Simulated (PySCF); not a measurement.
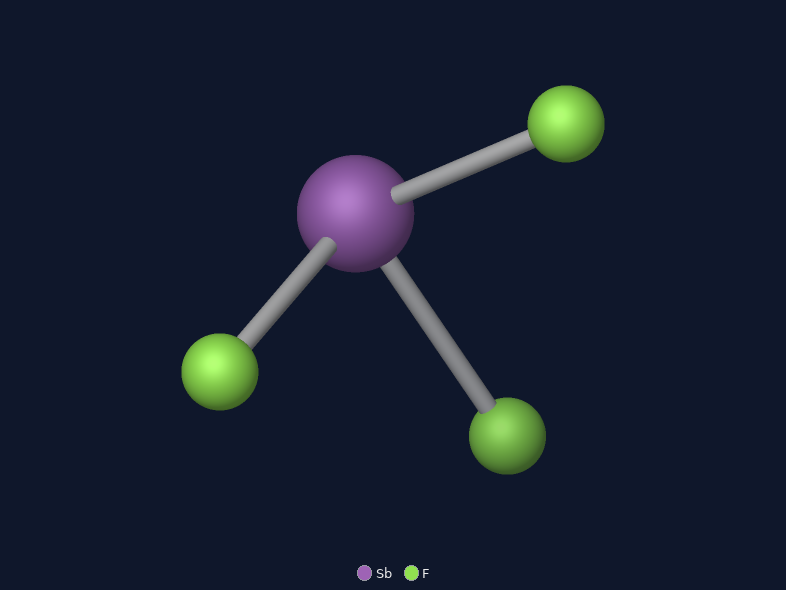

The picture shows a molecular structure as a ball-and-stick model. Every bond is drawn as one stick, whatever its order.

The computed structure is the end point of a PBE0/def2-TZVP with core potentials optimisation.

**Give the formula.**

SbF3, 4 atoms: 1 antimony and 3 fluorine.

**How many bonds of each kind are drawn?**

3 F–Sb.

**What is its SMILES?**

[F][Sb]([F])[F]

The parts below concern this one geometry. Atoms keep their numbers from picture to picture.

**Symmetry**

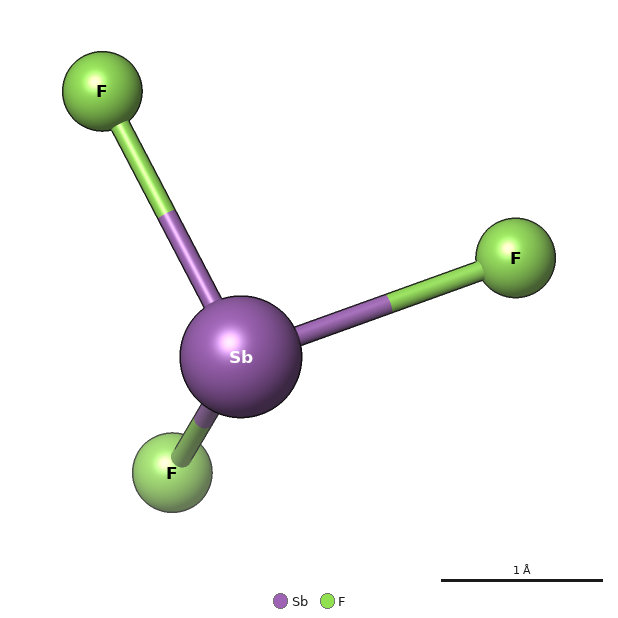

Atoms fade into the background with distance from the viewer. Masses are those of the most abundant isotopes; constants are for the rigid equilibrium geometry.

**What kind of rotor is it, and what are its rotational constants in cm⁻¹?**

An oblate symmetric top (C3v): A = B = 0.151, C = 0.115 cm⁻¹.

**Dipole moment**

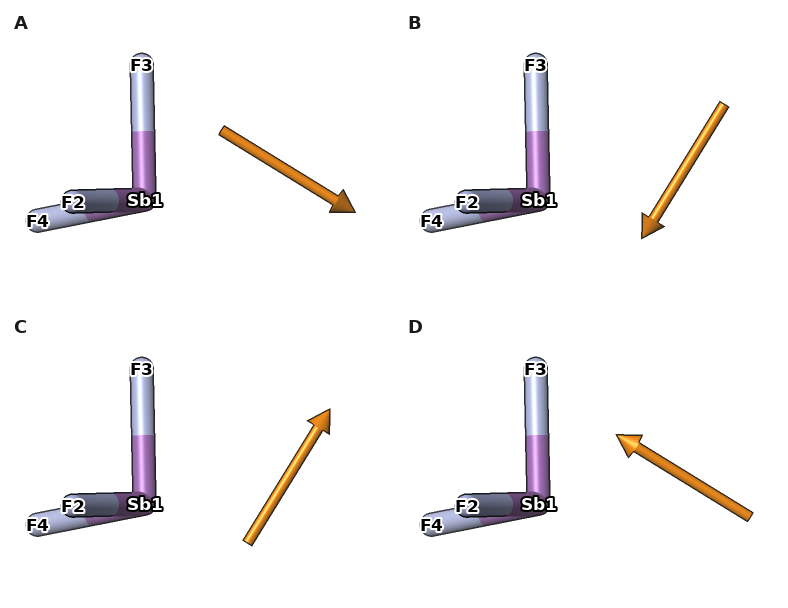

The same molecule four times, each with an arrow. Method: RKS-based PBE0, Sb def2-TZVP with ECP28, F def2-TZVP; scalar-relativistic core potentials; density fitting (PySCF 2.14.0).

**Which arrow points along the dipole moment, from the negative to the positive end?**

A. The dipole moment is 3.77 D; it points from the side of F2, F3, F4 to the side of Sb1 (the outermost atoms at the two ends).

**Thermal motion**

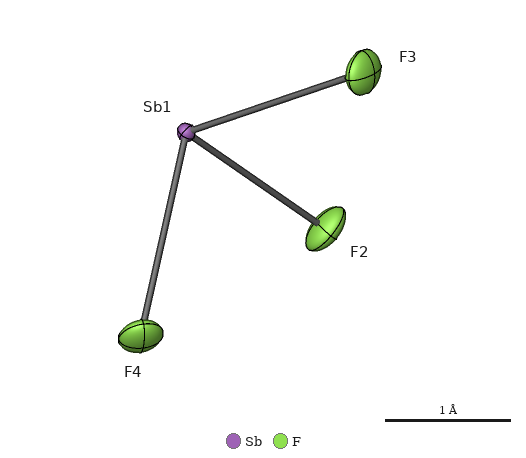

Displacement ellipsoids at the 50 % level, enlarged 2 times, from the internal vibrations of the free molecule (harmonic, no overall translation or rotation; no half-axis is drawn under 0.075 Å). Vibrations computed with RKS-based PBE0, Sb def2-TZVP with ECP28, F def2-TZVP; scalar-relativistic core potentials; density fitting (PySCF 2.14.0). Temperature: 298 K.

**Which atom moves most?**

F2, F3, F4, with U_eq = 0.0031 Å².

Give the displacement parameters, one line for each set of equivalent atoms.

```
      atom  U_eq (Å²)   rms amplitudes (Å)
       Sb1    0.00016  0.011, 0.011, 0.015
F2, F3, F4     0.0031  0.034, 0.058, 0.069
```

**Vibrations**

Harmonic vibrations computed with RKS-based PBE0, Sb def2-TZVP with ECP28, F def2-TZVP; scalar-relativistic core potentials; density fitting (PySCF 2.14.0) at a stationary point of the same level.

**How many vibrational modes are there, and where do they lie?**

6 modes: 199, 199, 245, 643, 643, 668 cm⁻¹.

**Charges**

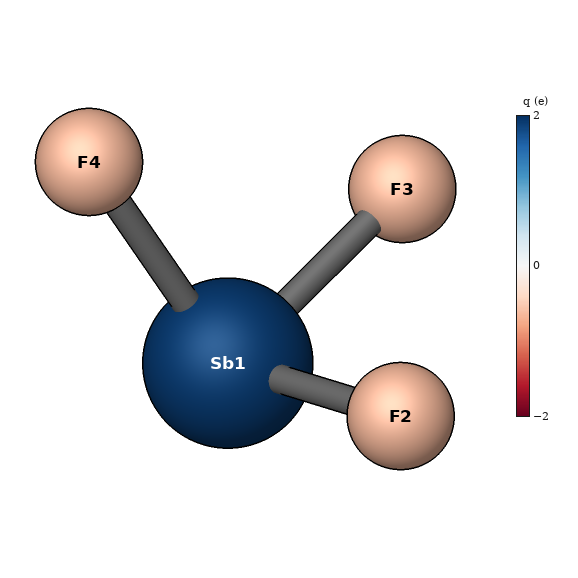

Atoms are coloured by their atomic polar tensor charges. Level of theory: RKS-based PBE0, Sb def2-TZVP with ECP28, F def2-TZVP; scalar-relativistic core potentials; density fitting (PySCF 2.14.0).

List the atomic polar tensor charges.

```tsv
atom	value (e)
Sb1	1.90
F2	−0.63
F3	−0.63
F4	−0.63
```

The PySCF run behind this (4 atoms in its input) needed 28 s of wall time on 4 threads (processor not recorded).
